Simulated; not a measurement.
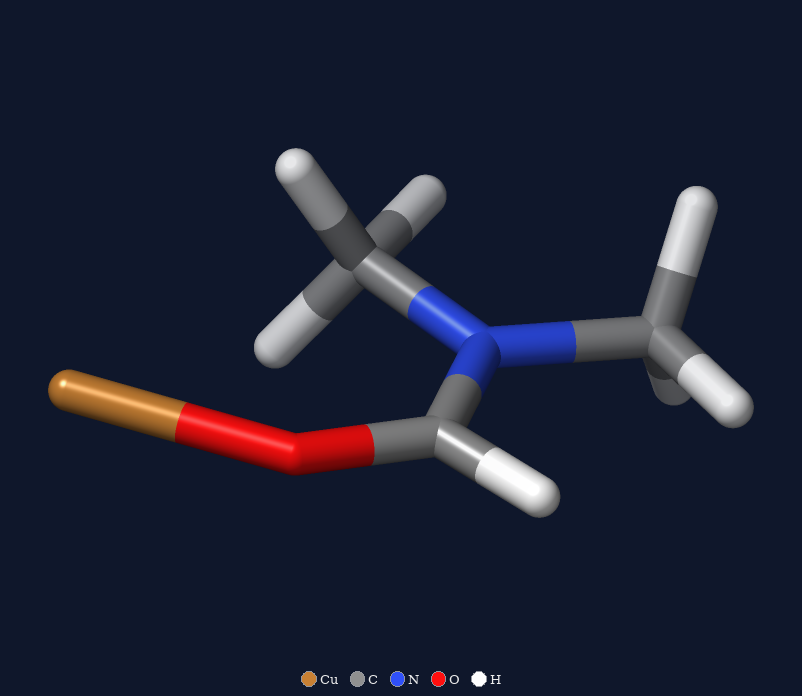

Charge +1, singlet. Geometry: a pair of rigid molecules at a changed separation. Other spin states may lie lower. Level of theory: RKS PBE0-D4/def2-TZVPPD.

Predict the main results.

The species is C₃H₇CuNO⁺.
- dispersion correction: −21.9 kJ/mol

Run time: the PBE0-D4/def2-TZVPPD run behind this (13 atoms in its input) took 58 s of wall time on one NVIDIA H100 GPU, with 2 threads (processor not recorded). The GPU was shared with other jobs. The program was a development build.
